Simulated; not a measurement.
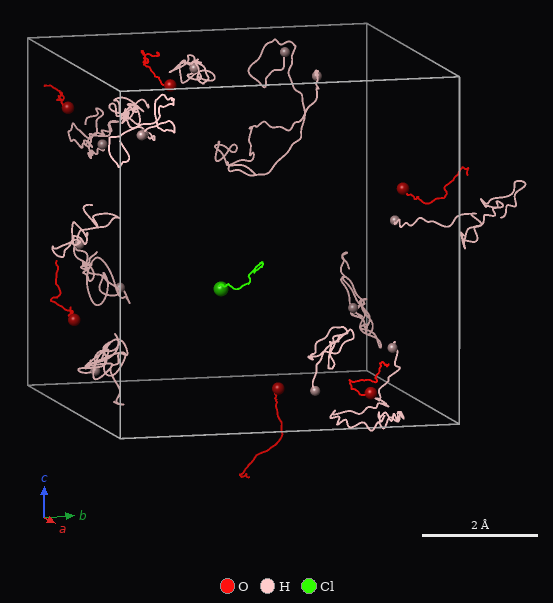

First-principles dynamics of a periodic cell with 6 H2O + 1 HCl at 1.039 g/cm³, 200 fs long. It starts from the last geometry of an earlier run, with fresh velocities. Lines trace each atom's path, in the colour of its element; spheres stand at the starting positions. Seen slightly off an axis in the simulation cell.

Method: DFT PBE, scalar-relativistic, plane waves, PAW. Run with plane-wave cutoff 420 eV; k-point mesh 1 × 1 × 1; Fermi-Dirac smearing 0.05 eV; low-accuracy preset; constant energy (NVE); velocities drawn for 700 K; time step 0.5 fs.

Input
```yaml
accuracy: low
crystal:
  lattice:
    - [6.135792, 0.0, 0.0]
    - [0.0, 6.135792, 0.0]
    - [0.0, 0.0, 6.135792]
  atoms:
    - { symbol: O, position: [0.40091789, 0.62940097, 1.02569865] }
    - { symbol: H, position: [0.26327561, 0.68653758, 0.970882] }
    - { symbol: H, position: [0.50079229, 0.71589346, 0.93737543] }
    - { symbol: O, position: [0.08688199, 0.09520748, 0.80817072] }
    - { symbol: H, position: [0.07834343, 0.19932506, 0.69711781] }
    - { symbol: H, position: [-0.06080867, 0.07995496, 0.86073726] }
    - { symbol: O, position: [0.90144197, 0.76580553, 0.08387518] }
    - { symbol: H, position: [0.86737315, 0.83899945, 0.20559969] }
    - { symbol: H, position: [0.85058021, 0.61555926, 0.08887413] }
    - { symbol: O, position: [0.65061251, 0.2430922, 0.95303876] }
    - { symbol: H, position: [0.5293049, 0.34671881, 0.97973562] }
    - { symbol: H, position: [0.60874478, 0.17641509, 0.8094094] }
    - { symbol: O, position: [0.30571323, 1.05388362, 0.2328203] }
    - { symbol: H, position: [0.38794947, 1.0933708, 0.09731826] }
    - { symbol: H, position: [0.30305863, 0.8767285, 0.23235966] }
    - { symbol: O, position: [0.57425535, 0.94968158, 0.61458774] }
    - { symbol: H, position: [0.50335073, 1.01524727, 0.48319056] }
    - { symbol: H, position: [0.69356577, 0.89332825, 0.54375079] }
    - { symbol: Cl, position: [0.9260825, 0.31750333, 0.40642878] }
    - { symbol: H, position: [1.08221611, 0.24978615, 0.28314207] }
basis:
  ecutwfc: 420.0
kpoints:
  mp_grid: { grid: [1, 1, 1] }
hamiltonian:
  xc: pbe
scf:
  occupations: { method: fermi_dirac, width: 0.05 }
  lower_state_search: "off"
md:
  timestep: 0.5
  n_steps: 400
  ensemble: nve
  temperature: 700.0
  initial_velocities: maxwell_boltzmann
  seed: 999759
```

Launched with:
```bash
dft run input.yaml --threads 1 --pin off --max-ram 3072MiB --backend cpu --events-out ev --progress --plain --runs-dir out
```

Describe the motion.

Answer. In the second half of the run the atoms are, in the root-mean-square, this far from where they began (common drift taken out): H 1.29 Å, O 0.99 Å, Cl 0.85 Å. The molecules turn and drift from their places. Bond changes: 2 H–O bonds form between 39 fs and 98 fs; one H–O contact opens and closes in turn; one Cl–H bond breaks at about 112 fs. The mean temperature in the second half is 796 K (standard deviation 127 K). The potential energy still changes at the end, so equilibrium isn't shown. The potential energy in the second half lies on average 11.7 meV per atom below the first frame.

Limits of the set-up: the program's low-accuracy preset was used; the periodic images lie only 6.1 Å apart, so the values are limited by the cell's size.

The run took 6.2 min on 1 thread of Arm Neoverse V2 (shared host), peak memory 0.34 GiB.
